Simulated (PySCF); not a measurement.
## C₇H₁₆N₂Si: NMR shielding calculation

System: C₇H₁₆N₂Si.
Method: GIAO PBE0/pcSseg-1 NMR shielding, non-relativistic, IEF-PCM dimethylsulfoxide (PySCF 2.14.0).

The geometry comes from this level: PBE0-D3(BJ)/def2-SVP. It belongs to a series of runs on one base structure; here: solvent dimethylsulfoxide. Figures and captions count atoms from 1; the log counts them from 0 in places.

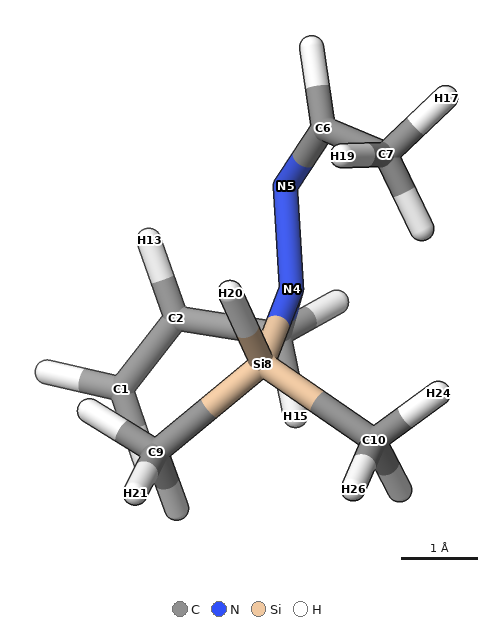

*The structure as given in the input (stick view, seen at a tilt; atoms are numbered from 1 in the order of the input).*

Input file
```
{"job": {"kind": "nmr", "xc": "PBE0", "basis": "pcSseg-1", "solvent": "dimethylsulfoxide", "pop": false}, "charge": 0, "multiplicity": 1}
C      3.288171    -0.844708     1.171426
C      2.140089    -1.314216     0.683468
C      1.431384    -0.773521    -0.522880
N     -0.005755    -0.599692    -0.337459
N     -0.610001    -1.809168    -0.145723
C     -1.856286    -1.988233    -0.365098
C     -2.863199    -1.043491    -0.938717
Si    -0.579966     0.975725     0.253068
C      0.677851     1.726365     1.426038
C     -0.877137     2.186297    -1.153226
H      3.799762     0.009659     0.714017
H      3.766832    -1.295491     2.045037
H      1.640008    -2.168716     1.153088
H      1.584481    -1.460026    -1.375106
H      1.868383     0.192211    -0.826480
H     -2.195477    -3.011616    -0.156300
H     -3.541293    -1.596002    -1.606997
H     -2.372120    -0.250677    -1.522675
H     -3.488190    -0.561597    -0.170095
H     -1.842035     0.710098     1.002409
H      0.267035     2.658837     1.846308
H      0.909641     1.042419     2.255181
H      1.623617     1.976010     0.921376
H     -1.653618     1.841094    -1.851549
H      0.050966     2.334137    -1.728517
H     -1.185173     3.167575    -0.757467
```

The first line tells a small driver script what to run in PySCF; the rest is the geometry in Å.

Machine: 1 CPU thread, shared host.

Command:
```bash
OMP_NUM_THREADS=1 python <driver script> task.json out
```

What the program printed
```
coarse grid: 21272 points
cycle   1  E = -674.5678173901  dE =  8.728e-01  |g| = 5.344e-01  |ddm| = 4.489e+00
cycle   2  E = -674.5684138838  dE = -5.965e-04  |g| = 5.317e-01  |ddm| = 8.687e-01
cycle   3  E = -674.6409922871  dE = -7.258e-02  |g| = 4.030e-02  |ddm| = 4.373e-01
cycle   4  E = -674.6413150782  dE = -3.228e-04  |g| = 1.910e-02  |ddm| = 5.391e-02
cycle   5  E = -674.6413973690  dE = -8.229e-05  |g| = 5.700e-03  |ddm| = 1.986e-02
cycle   6  E = -674.6414035855  dE = -6.217e-06  |g| = 2.286e-03  |ddm| = 5.906e-03
final grid: 198320 points
cycle   7  E = -674.6977891978  dE = -6.349e-05  |g| = 1.053e-02  |ddm| = 4.241e-02
cycle   8  E = -674.6977756357  dE =  1.356e-05  |g| = 1.307e-02  |ddm| = 1.988e-02
cycle   9  E = -674.6978162722  dE = -4.064e-05  |g| = 2.301e-03  |ddm| = 1.166e-02
cycle  10  E = -674.6978175070  dE = -1.235e-06  |g| = 3.711e-04  |ddm| = 1.988e-03
cycle  11  E = -674.6978175280  dE = -2.104e-08  |g| = 2.142e-04  |ddm| = 4.466e-04
cycle  12  E = -674.6978175378  dE = -9.707e-09  |g| = 4.662e-05  |ddm| = 1.910e-04
cycle  13  E = -674.6978175382  dE = -4.165e-10  |g| = 1.229e-05  |ddm| = 3.896e-05
```

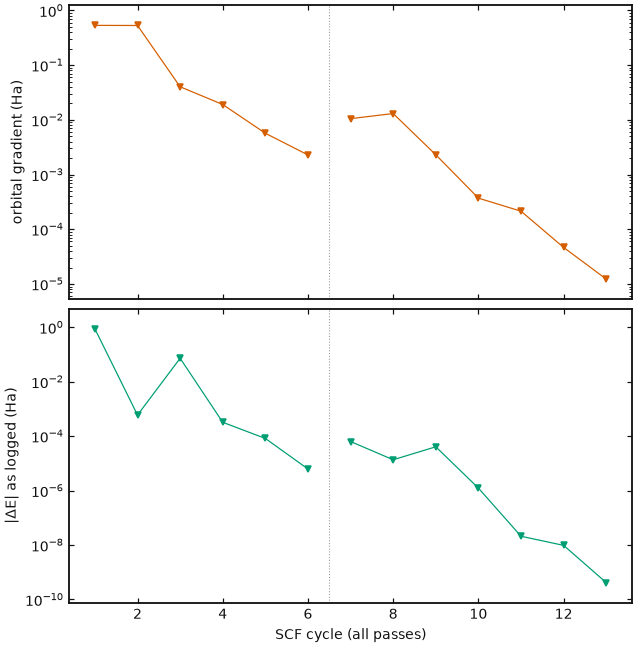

*Convergence of the self-consistent field: orbital gradient and size of the energy change against the SCF cycle. The dotted line marks the change from a coarse to the final integration grid.*

The first 6 cycles use a coarse grid, the final grid takes over at cycle 7, and the field converges after 13 cycles in all.

```
converged SCF energy = -674.6978175382

GIAO shielding tensors (ppm)
atom      isotropic    diamagn.    paramagn.     s11        s22        s33       span
  0 C       62.171     254.144    -191.973    -50.530     76.774    160.268    210.798
  1 C       36.458     258.538    -222.080    -90.450     37.648    162.177    252.627
  2 C      127.600     246.538    -118.938    110.405    121.432    150.963     40.557
  3 N      139.163     332.183    -193.019     57.993    159.283    200.213    142.220
  4 N     -131.277     327.987    -459.265   -430.470   -137.978    174.616    605.086
  5 C       37.146     252.725    -215.578    -70.572     57.753    124.258    194.829
  6 C      164.592     254.400     -89.809    146.714    167.131    179.930     33.216
  7 Si     354.443     884.997    -530.554    307.668    375.761    379.901     72.233
  8 C      185.101     257.984     -72.883    177.695    185.070    192.539     14.844
  9 C      184.899     257.624     -72.725    173.101    189.460    192.135     19.034
 10 H       25.773      30.919      -5.146     21.961     25.643     29.716      7.755
 11 H       25.826      27.710      -1.884     22.770     25.103     29.605      6.836
 12 H       24.411      32.240      -7.829     20.941     23.938     28.353      7.412
 13 H       27.714      31.402      -3.688     22.962     27.323     32.857      9.896
 14 H       27.677      34.777      -7.100     24.564     27.706     30.762      6.198
 15 H       24.424      29.810      -5.386     20.696     25.620     26.955      6.259
 16 H       29.463      27.626       1.837     25.400     27.013     35.976     10.576
 17 H       28.956      34.349      -5.393     24.299     29.510     33.058      8.759
 18 H       29.193      30.875      -1.682     25.116     28.307     34.156      9.041
 19 H       26.609      34.357      -7.748     22.910     26.920     29.997      7.088
 20 H       31.247      30.843       0.404     26.574     28.365     38.801     12.227
 21 H       30.957      33.889      -2.933     26.185     29.485     37.200     11.015
 22 H       30.791      34.051      -3.260     27.433     29.242     35.697      8.265
 23 H       30.672      31.868      -1.196     25.561     29.143     37.313     11.752
 24 H       30.685      32.912      -2.227     26.581     29.345     36.129      9.548
 25 H       31.164      30.289       0.876     26.656     28.251     38.585     11.929
```

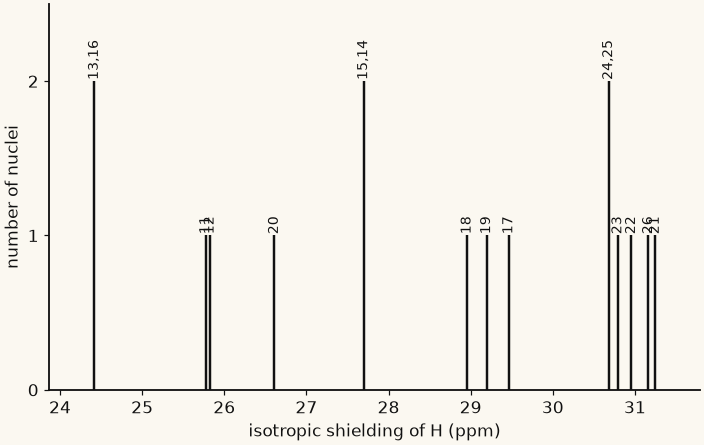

*Isotropic shieldings of the hydrogen nuclei in this fixed geometry, labelled by atom number; shielding grows to the right, so chemical shift grows to the left.*

The least shielded is H13 (24.4 ppm), the most shielded H21 (31.2 ppm).

Key numbers

- outcome: converged
- total energy: −674.697818 hartree
- HOMO: −5.89 eV
- LUMO: 0.18 eV
- dipole moment: 2.55 D
- isotropic shielding, C: 36.5 to 185.1 ppm
- isotropic shielding, N: −131.3 to 139.2 ppm
- isotropic shielding, Si: 354.4 ppm
- isotropic shielding, H: 24.4 to 31.2 ppm
- wall time: 60 s
- peak memory: 1.4 GiB

Hardware used: one thread of Arm Neoverse V2. The machine was shared with other jobs.
